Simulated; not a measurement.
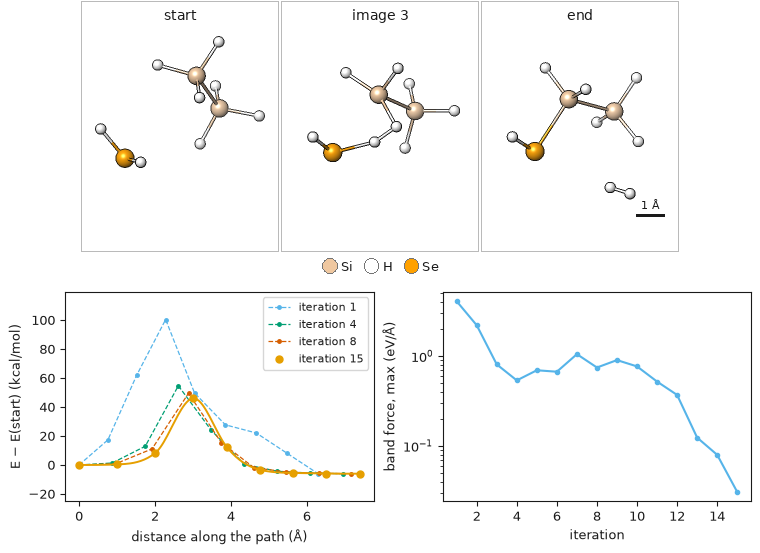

NEB run on Si₂H₈Se, made up of Si$_{2}$H$_{6}$ and H2Se. Images are numbered from 0 (start) to 8 (end). The plot follows the band through its iterations. A ball-and-stick model, seen from a free direction.

Method: RKS PBE0/def2-SVP. Run with 7 movable images; climbing image; force threshold 0.05 eV/Å; iteration limit 60; starting path through a guess of the saddle point.

**Did the band converge, and can the barrier be trusted?**

The run is converged, with reservations. The band converged in 15 iterations. The largest component of the band force went from 4.1 to 0.031 eV/Å. The climbing image converged on the top of the path. Its vibrational analysis gives 2 imaginary modes over 30i cm⁻¹, so it isn't confirmed as a transition state. The first iteration put the highest image at 100.4 kcal/mol. The energy climbs by 46.0 kcal/mol to image 3 and then falls by 52.0 kcal/mol, so the end point sits at −6.0 kcal/mol.

Limits of the set-up: the start holds two separate molecules, 3.2 Å apart at their closest, whose relative position is a soft coordinate and is computed without a dispersion correction.

Cost: 3.4 min on 2 threads of AMD EPYC 9R14 (Zen 4) (shared host), peak memory 0.29 GiB.
